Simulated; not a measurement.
# Layer-resolved density of states of 1T-HfSSe bilayer

The density of states of 1T-HfSSe bilayer, projected onto the atoms of each layer (PBE-D3(BJ), 24 × 24 k-points in the plane). Symbols along the top name the layers, the dashed line is the valence edge. The brightest or darkest 1 % of values share one colour.

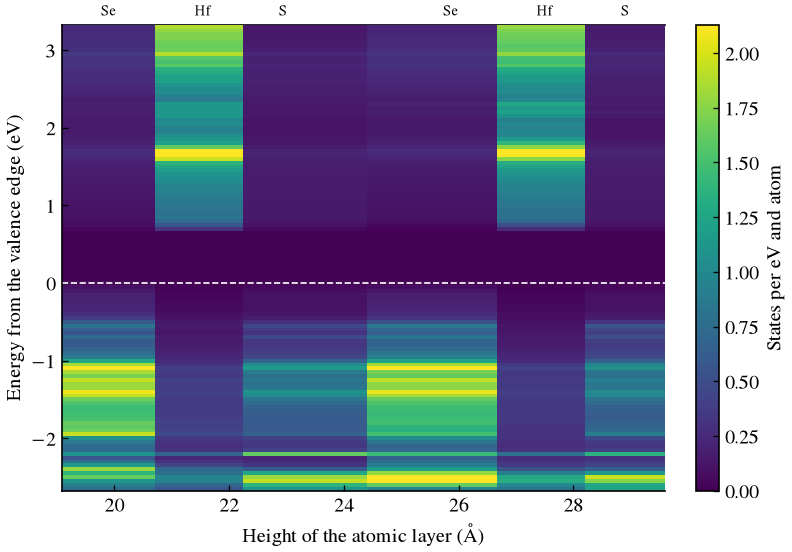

On this mesh of k-points the gap is 0.64 eV, and no layer has states in it. In the top 1 eV of the valence band the Se layers at 19.9 and 25.9 Å have the most states per atom (0.44 per eV), in the lowest 1 eV of the conduction band the Hf layers at 21.5 and 27.5 Å (0.87). Spin–orbit coupling is left out. Whether such a sheet can be made isn't tested here.

Values given without a source come from calculations.

The run (SCF, bands and DOS, PBE-D3(BJ), HfSeS, 6 atoms, k-mesh 24×24×1, cutoff 420 eV) took 2.1 min on 4 threads of Arm Neoverse V1, shared host.
